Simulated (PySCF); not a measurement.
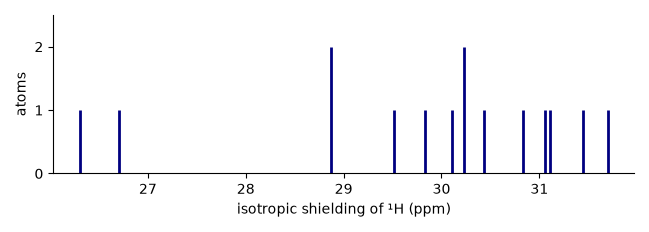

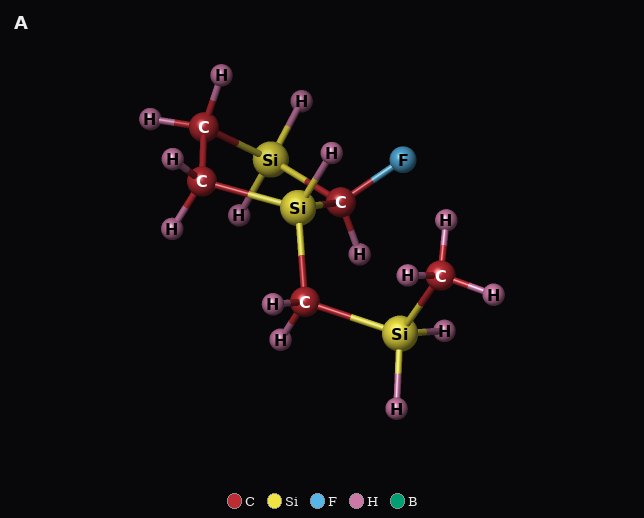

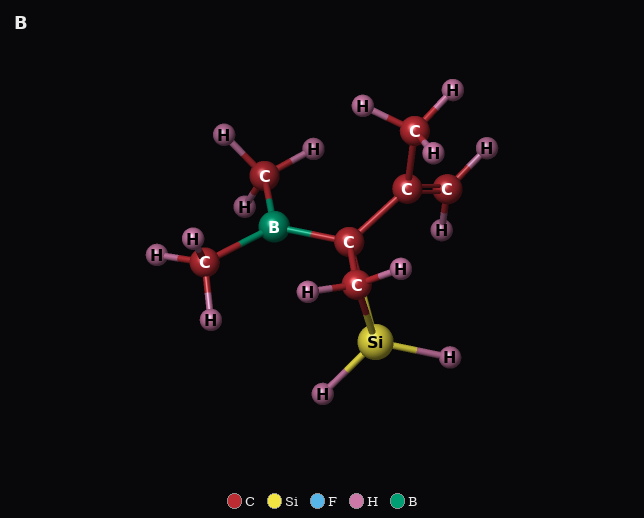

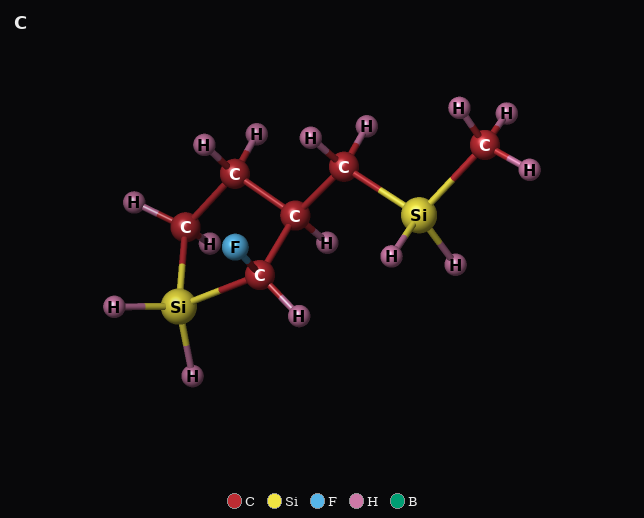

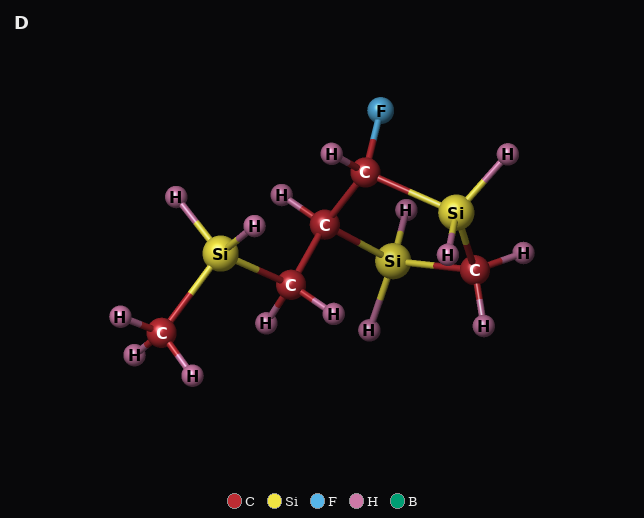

The sticks are computed shieldings of one of the molecules, for one fixed geometry (GFN2-xTB) with near-equal lines merged to their mean. Low shielding means a high chemical shift. Method: GIAO PBE0/pcSseg-1 NMR shielding, non-relativistic, gas phase (PySCF 2.14.0).

### Which molecule gives this pattern?

B, `C=C(C)[C@]1(B(C)C)C[SiH2]1`. Its 15 H atoms give lines at 26.30, 26.70, 28.87 (2 atoms), 29.52, 29.83, 30.10, 30.23 (2 atoms), 30.43, 30.83, 31.06, 31.11, 31.45, 31.70 ppm.

The geometry is semi-empirical. Around B, Si such bond lengths and angles can be off by a tenth of an ångström or more and by several degrees, and values that hang on the shape move with them.

Cost: 4 timed runs behind this (PBE0/pcSseg-1 NMR shielding; inputs of 24 atoms) needed 1.8 to 2.1 min of wall time each, on one thread of Arm Neoverse N1. The hosts were shared with other jobs, which can slow a run.
